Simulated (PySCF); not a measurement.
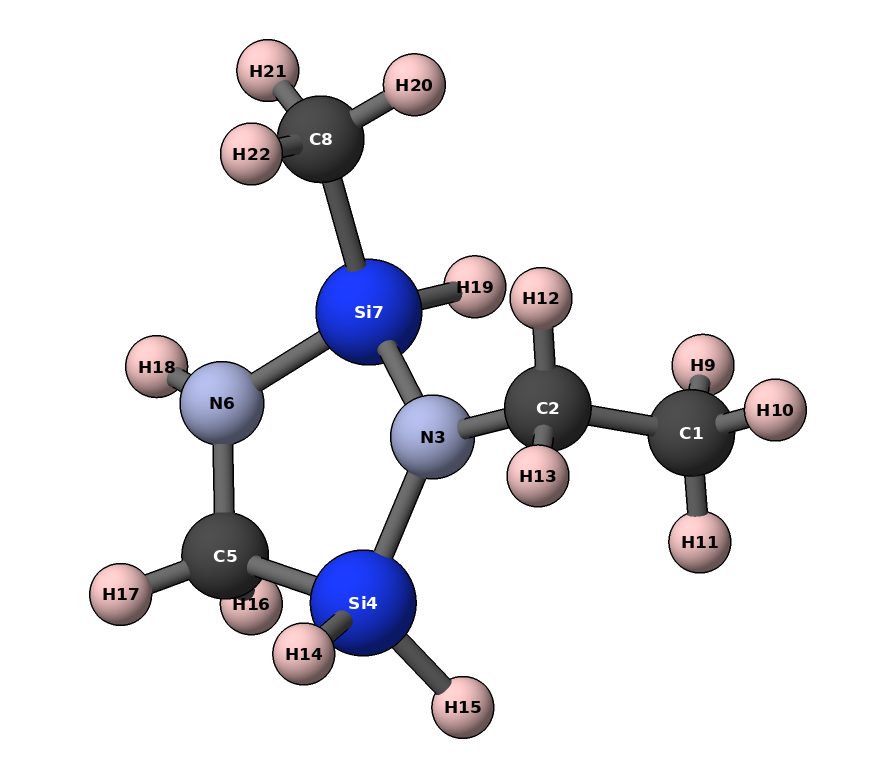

Computed geometry: GFN2-xTB optimisation. No frequency run is at hand to confirm it as a minimum. Properties computed with GIAO PBE0/pcSseg-1 NMR shielding, non-relativistic, gas phase (PySCF 2.14.0). Principal shieldings σ11 ≤ σ22 ≤ σ33, span Ω = σ33 − σ11, skew κ = 3(σiso − σ22)/Ω.

Give the shielding tensors of the Si atoms.

| atom | σ11 | σ22 | σ33 | σiso | Ω | κ |
| --- | --- | --- | --- | --- | --- | --- |
| Si4 | 343.6 | 362.1 | 439.2 | 381.7 | 95.6 | 0.61 |
| Si7 | 299.6 | 376.7 | 402.9 | 359.7 | 103.4 | −0.49 |

Shieldings and span in ppm.

The geometry is semi-empirical. Around Si such bond lengths and angles can be off by a tenth of an ångström or more and by several degrees, and values that hang on the shape move with them.

The PBE0/pcSseg-1 NMR shielding run behind this (22 atoms in its input) needed 62 s (wall time) on one thread of Arm Neoverse V1, with a peak memory of 1 GiB. The host was shared with other jobs.
